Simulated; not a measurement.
# CoFe/BaHfO₃/CuAu, plane by plane

A film of BaHfO₃ between CoFe and CuAu, with empty space beyond the electrodes. The atoms were relaxed with PBE.

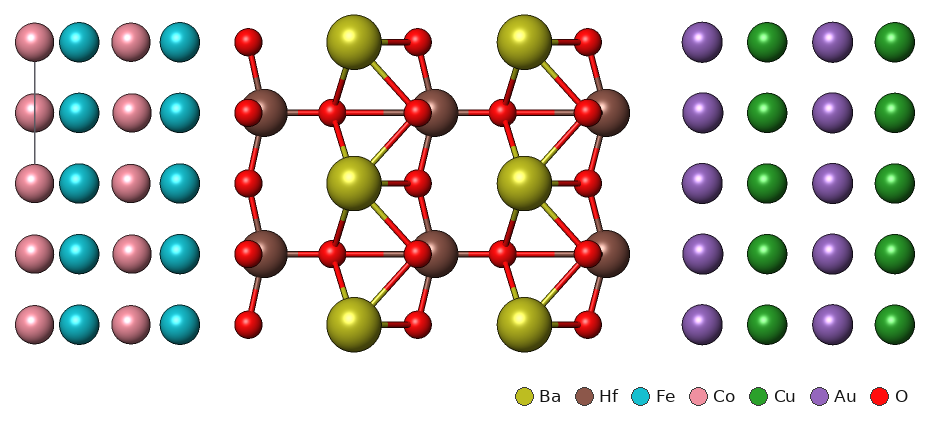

BaHfO₃ has the perovskite structure here. Left to right the picture shows four planes of CoFe, five planes that hold Ba, Hf and O, and four planes of CuAu. From its first to its last plane the BaHfO₃ film measures 9.68 Å. Next to it the electrodes' nearest planes stand 2.09 Å away on the left and 3.09 Å on the right. The film's planes are no longer flat: the atoms of one plane differ in height by up to 0.62 Å. To share one net in the plane, the materials are stretched (+) or compressed (−) along the interface: BaHfO₃ by −4.4 % and CuAu by −1.3 %.

```
plane         atoms  distance to the next (Å)
    1          2 Co                      1.27
    2          2 Fe                      1.49
    3          2 Co                      1.37
    4          2 Fe                      2.09
    5  2 O and 1 Hf                      2.55
    6  1 O and 1 Ba                      2.28
    7  2 O and 1 Hf                      2.57
    8  1 O and 1 Ba                      2.28
    9  2 O and 1 Hf                      3.09
   10          2 Au                      1.84
   11          2 Cu                      1.86
   12          2 Au                      1.77
   13          2 Cu
```

Cost of the run (relaxation of atoms, PBE, spin-polarised, Ba2Hf3Fe4Co4Cu4Au4O8, 29 atoms, k-mesh 6×6×1, cutoff 420 eV): 43 s of wall time on 1 × NVIDIA GB200 with 8 threads of Arm Neoverse V2, shared host.
